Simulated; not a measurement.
# Pair distribution of 58SiO₂–15Na₂O–15K₂O–12Al₂O₃ (mol %) glass

A 58SiO₂–15Na₂O–15K₂O–12Al₂O₃ (mol %) glass at 2.61 g/cm³. 84 atoms were held at 4000 K as a melt, then quenched to 300 K at 30 K/ps, with the pair potential of Pedone and co-workers (2006). After that cell and atoms were relaxed with r²SCAN, which took the density from 2.56 to 2.61 g/cm³. g(r) compares the number of pairs at each distance with that of a uniform spread of atoms, here smoothed by 0.07 Å. Other pairs aren't drawn.

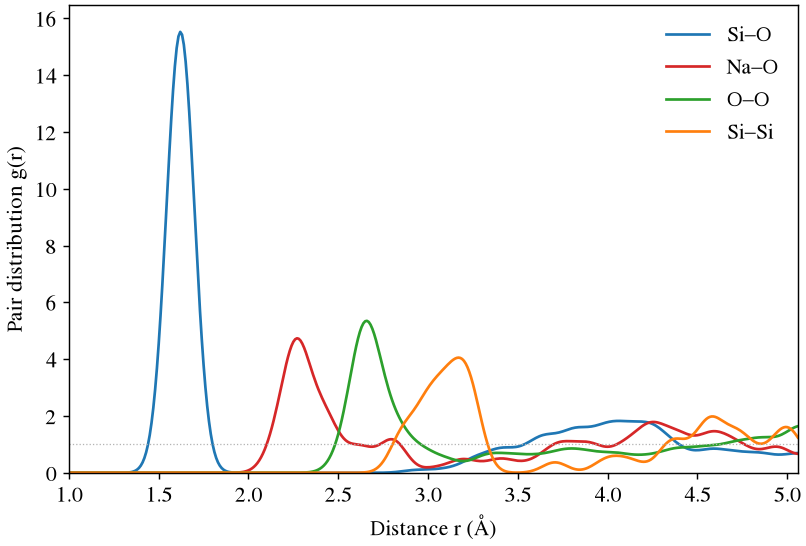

The Si–O bonds average 1.63 Å, with a spread of 0.03 Å, and no Si–O pair lies between 1.70 and 2.92 Å, so neighbours can be counted without a choice of cutoff: every Si atom has four. The first O–O peak is at 2.66 Å, 1.63 times the bond length; in a regular tetrahedron the edge is 1.63 times the distance from the centre to a corner. g(r) of Na–O peaks at 2.3 Å. Counted to 3.0 Å, a Na atom has 5.0 O neighbours on average, and 0.1 Å more makes that 5.1. The curves end at 5.1 Å, half the width of the periodic box.

Values given without a source come from calculations.

Measured cost: 12 min on 4 threads of Arm Neoverse V2, shared host (cell relaxation, r2SCAN, K8Na8Al6Si15O47, 84 atoms, k-mesh 1×1×1, cutoff 500 eV).
